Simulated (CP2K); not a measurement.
# PBE/TZV2P-MOLOPT-PBE-GTH (core potential) run of CH4BFO2 (SMILES COB(O)F)

What is the energy change on altering one bond length of CH4BFO2 at PBE/TZV2P-MOLOPT-PBE-GTH (core potential)? 

The calculation is run with CP2K 2026.2.

1 further run of the same task is left out (set aside as unsound or not needed). Runs told in other sessions of the task aren't counted.

### 1 Starting point

CH4BFO2: 9 atoms, total charge 0, spin state singlet. SMILES: `COB(O)F`. The coordinates come from a PBE0-D4/def2-TZVP relaxation. This is one conformer, not always the lowest.

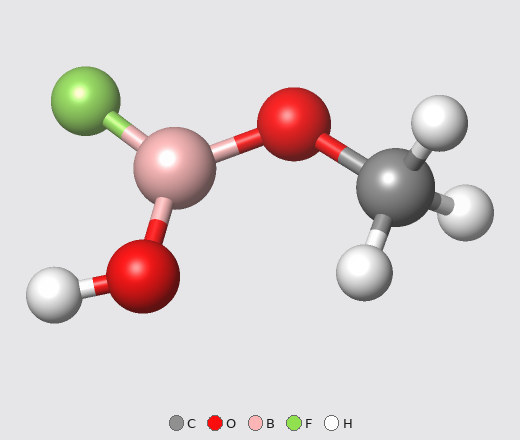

Viewed from a chosen angle; carbon grey, oxygen red, boron pink, fluorine green, hydrogen white.

### 2 The energy at PBE/TZV2P-MOLOPT-PBE-GTH (core potential)

job.inp reads:

```
&GLOBAL
  PROJECT job
  RUN_TYPE ENERGY
  PRINT_LEVEL MEDIUM
&END GLOBAL
&FORCE_EVAL
  METHOD QUICKSTEP
  &DFT
    BASIS_SET_FILE_NAME BASIS_MOLOPT_UZH
    POTENTIAL_FILE_NAME POTENTIAL_UZH
    &QS
      METHOD GPW
      EPS_DEFAULT 1.0E-10
    &END QS
    &MGRID
      CUTOFF 400
      REL_CUTOFF 50
      NGRIDS 4
    &END MGRID
    # cluster boundary conditions
    &POISSON
      PERIODIC NONE
      POISSON_SOLVER MULTIPOLE
    &END POISSON
    &SCF
      SCF_GUESS ATOMIC
      EPS_SCF 1.0E-06
      MAX_SCF 80
      ADDED_MOS 5
      &DIAGONALIZATION
        ALGORITHM STANDARD
      &END DIAGONALIZATION
      &MIXING
        METHOD BROYDEN_MIXING
        ALPHA 0.2
        NBUFFER 4
      &END MIXING
    &END SCF
    # exchange and correlation
    &XC
      &XC_FUNCTIONAL PBE
      &END XC_FUNCTIONAL
    &END XC
    # extra output
    &PRINT
      &MOMENTS
        PERIODIC F
        REFERENCE COM
        MAX_MOMENT 1
      &END MOMENTS
      &MO ON
        ENERGIES T
        OCCUPATION_NUMBERS T
        NDIGITS 6
        &EACH
          QS_SCF 0
        &END EACH
        ADD_LAST NUMERIC
      &END MO
      &HIRSHFELD OFF
      &END HIRSHFELD
    &END PRINT
  &END DFT
  &SUBSYS
    # box in angstrom
    &CELL
      ABC 10.3 10 11
      PERIODIC NONE
    &END CELL
    &COORD
      C      4.567600     5.572850     4.039750
      O      4.729900     5.771150     5.430250
      B      5.537300     4.996450     6.175150
      O      6.257300     3.967250     5.650350
      F      5.618400     5.269250     7.480950
      H      3.515400     5.366750     3.834250
      H      5.176200     4.743850     3.674450
      H      4.853800     6.488550     3.519050
      H      6.784600     3.511450     6.309650
    &END COORD
    &KIND C
      BASIS_SET TZV2P-MOLOPT-PBE-GTH-q4
      POTENTIAL GTH-PBE-q4
    &END KIND
    &KIND O
      BASIS_SET TZV2P-MOLOPT-PBE-GTH-q6
      POTENTIAL GTH-PBE-q6
    &END KIND
    &KIND B
      BASIS_SET TZV2P-MOLOPT-PBE-GTH-q3
      POTENTIAL GTH-PBE-q3
    &END KIND
    &KIND F
      BASIS_SET TZV2P-MOLOPT-PBE-GTH-q7
      POTENTIAL GTH-PBE-q7
    &END KIND
    &KIND H
      BASIS_SET TZV2P-MOLOPT-PBE-GTH-q1
      POTENTIAL GTH-PBE-q1
    &END KIND
  &END SUBSYS
&END FORCE_EVAL
```

The run is started by

```bash
$ OMP_NUM_THREADS=1 cp2k.psmp -i job.inp > job.out 2>&1
```

The log of the run:

```text
CP2K| version string:                                       CP2K version 2026.2
[...]
 GLOBAL| Method name                                                        CP2K
[...]
 GLOBAL| Run type                                                         ENERGY
[...]
 DFT| Spin restricted Kohn-Sham (RKS) calculation                            RKS
 DFT| Multiplicity                                                             1
[...]
 DFT| Charge                                                                   0
[...]
 FUNCTIONAL| PBE:
 QS| Method:                                                                 GPW
[...]
 QS| Density cutoff [a.u.]:                                                200.0
[...]
 QS| Relative density cutoff [a.u.]:                                        25.0
[...]
                             - Atoms:                                          9
[...]
                             - Spherical basis functions:                    201
[...]
 Number of electrons:                                                         30
[...]
     1 NoMix/Diag. 0.20E+00    1.5     1.42210382       -66.9765143886 -6.70E+01
[...]
    38 Broy./Diag. 0.20E+00    1.9     0.00000090       -67.3299940888 -5.57E-07
  *** SCF run converged in    38 steps ***
[...]
  Overlap energy of the core charge distribution:               0.00000364161259
  Self energy of the core charge distribution:               -172.44794610674080
  Core Hamiltonian energy:                                     50.42810462706046
  Hartree energy:                                              70.72955510621703
  Exchange-correlation energy:                                -16.03971135693352
  Total energy:                                               -67.32999408878425
[...]
                     Mulliken Population Analysis
 #  Atom  Element  Kind  Atomic population                           Net charge
       1     C        1          3.629346                              0.370654
       2     O        2          6.535105                             -0.535105
       3     B        3          2.112434                              0.887566
       4     O        2          6.412503                             -0.412503
       5     F        4          7.328259                             -0.328259
       6     H        5          1.001760                             -0.001760
       7     H        5          1.046432                             -0.046432
       8     H        5          1.002261                             -0.002261
       9     H        5          0.931900                              0.068100
 # Total charge                             30.000000                 -0.000000
[...]
  Dipole moment [Debye]
    X=  0.5635114E+00 Y= -0.1037029E+01 Z= -0.1203043E+01  Total=      1.6853154
 ENERGY| Total FORCE_EVAL ( QS ) energy [hartree]            -67.329994088784247
[...]
```

It took 73 s on 1 thread of Arm Neoverse V1, shared host; peak memory 1.3 GiB.

### 3 The distorted shape at the same level

qs.inp reads:

```
&GLOBAL
  PROJECT_NAME qs
  RUN_TYPE ENERGY
  PRINT_LEVEL MEDIUM
&END GLOBAL
&FORCE_EVAL
  METHOD Quickstep
  &DFT
    BASIS_SET_FILE_NAME BASIS_MOLOPT_UZH
    POTENTIAL_FILE_NAME POTENTIAL_UZH
    &QS
      METHOD GPW
      EPS_DEFAULT 1.0E-10
    &END QS
    &MGRID
      CUTOFF 400
      REL_CUTOFF 50
      NGRIDS 4
    &END MGRID
    &POISSON
      PERIODIC NONE
      POISSON_SOLVER MULTIPOLE
    &END POISSON
    &SCF
      SCF_GUESS ATOMIC
      EPS_SCF 1.0E-06
      MAX_SCF 100
      ADDED_MOS 10
      &DIAGONALIZATION
        ALGORITHM STANDARD
      &END DIAGONALIZATION
      &MIXING
        METHOD BROYDEN_MIXING
        ALPHA 0.3
        NBUFFER 8
      &END MIXING
    &END SCF
    &XC
      &XC_FUNCTIONAL PBE
      &END XC_FUNCTIONAL
    &END XC
    &PRINT
      &MOMENTS
        PERIODIC F
        REFERENCE COM
        MAX_MOMENT 1
      &END MOMENTS
      &MO ON
        ENERGIES T
        OCCUPATION_NUMBERS T
        NDIGITS 6
        &EACH
          QS_SCF 0
        &END EACH
        ADD_LAST NUMERIC
      &END MO
      &HIRSHFELD OFF
      &END HIRSHFELD
    &END PRINT
  &END DFT
  &SUBSYS
    &CELL
      ABC 10.3 10 12
      PERIODIC NONE
    &END CELL
    &COORD
      C     -0.714179     0.273064    -2.130522
      O     -0.551879     0.471364    -0.740022
      B      0.255521    -0.303336     0.004878
      O      0.975521    -1.332536    -0.519922
      F      0.401500     0.187700     2.355300
      H     -1.766379     0.066964    -2.336022
      H     -0.105579    -0.555936    -2.495822
      H     -0.427979     1.188764    -2.651222
      H      1.502821    -1.788336     0.139378
    &END COORD
    &TOPOLOGY
      &CENTER_COORDINATES
      &END CENTER_COORDINATES
    &END TOPOLOGY
    &KIND C
      BASIS_SET TZV2P-MOLOPT-PBE-GTH-q4
      POTENTIAL GTH-PBE-q4
    &END KIND
    &KIND O
      BASIS_SET TZV2P-MOLOPT-PBE-GTH-q6
      POTENTIAL GTH-PBE-q6
    &END KIND
    &KIND B
      BASIS_SET TZV2P-MOLOPT-PBE-GTH-q3
      POTENTIAL GTH-PBE-q3
    &END KIND
    &KIND F
      BASIS_SET TZV2P-MOLOPT-PBE-GTH-q7
      POTENTIAL GTH-PBE-q7
    &END KIND
    &KIND H
      BASIS_SET TZV2P-MOLOPT-PBE-GTH-q1
      POTENTIAL GTH-PBE-q1
    &END KIND
  &END SUBSYS
&END FORCE_EVAL
```

The run is started by

```bash
$ OMP_NUM_THREADS=1 cp2k.psmp qs.inp > qs.out
```

The log of the run, cut to the lines that bear on the results:

```text
CP2K| version string:                                       CP2K version 2026.2
[...]
 GLOBAL| Method name                                                        CP2K
[...]
 GLOBAL| Run type                                                         ENERGY
[...]
 DFT| Spin restricted Kohn-Sham (RKS) calculation                            RKS
 DFT| Multiplicity                                                             1
[...]
 DFT| Charge                                                                   0
[...]
 FUNCTIONAL| PBE:
 QS| Method:                                                                 GPW
[...]
 QS| Density cutoff [a.u.]:                                                200.0
[...]
 QS| Relative density cutoff [a.u.]:                                        25.0
[...]
                             - Atoms:                                          9
[...]
                             - Spherical basis functions:                    201
[...]
 Number of electrons:                                                         30
[...]
     1 NoMix/Diag. 0.30E+00    1.6     1.43653012       -66.7542936909 -6.68E+01
[...]
    27 Broy./Diag. 0.30E+00    2.1     0.00000075       -67.1763642196  7.26E-07
  *** SCF run converged in    27 steps ***
[...]
  Overlap energy of the core charge distribution:               0.00000295099796
  Self energy of the core charge distribution:               -172.44794610674080
  Core Hamiltonian energy:                                     49.77804071910654
  Hartree energy:                                              71.31238860574922
  Exchange-correlation energy:                                -15.81885038873041
  Total energy:                                               -67.17636421961750
[...]
                     Mulliken Population Analysis
 #  Atom  Element  Kind  Atomic population                           Net charge
       1     C        1          3.623161                              0.376839
       2     O        2          6.481225                             -0.481225
       3     B        3          2.125045                              0.874955
       4     O        2          6.338503                             -0.338503
[...]
  Dipole moment [Debye]
    X=  0.2274059E+00 Y= -0.2025372E+01 Z= -0.6065997E+01  Total=      6.3992319
 ENERGY| Total FORCE_EVAL ( QS ) energy [hartree]            -67.176364219617497
[...]
```

It took 56 s on 1 thread of Arm Neoverse V1, shared host; peak memory 1.7 GiB.

### 4 Outcome

At PBE/TZV2P-MOLOPT-PBE-GTH (core potential):

| quantity | value |
| --- | --- |
| first shape: total energy | -67.32999 Eh |
| first shape: dipole moment | 1.69 D |
| first shape: HOMO energy | -7.23 eV |
| first shape: LUMO energy | 0.09 eV |
| first shape: HOMO–LUMO gap | 7.32 eV |
| distorted shape: total energy | -67.17636 Eh |
| distorted shape: dipole moment | 6.40 D |
| distorted shape: HOMO energy | -6.34 eV |
| distorted shape: LUMO energy | -3.82 eV |
| distorted shape: HOMO–LUMO gap | 2.52 eV |
| energy change with the B3–F5 bond stretched from 1.336 to 2.406 Å | 4.180 eV |

**Reading.** With the B3–F5 bond stretched from 1.336 to 2.406 Å the energy rises by 4.18 eV (96 kcal/mol). The first shape isn't relaxed at this level, so the change isn't measured from a minimum. A restricted reference can't describe the breaking bond well at this length.
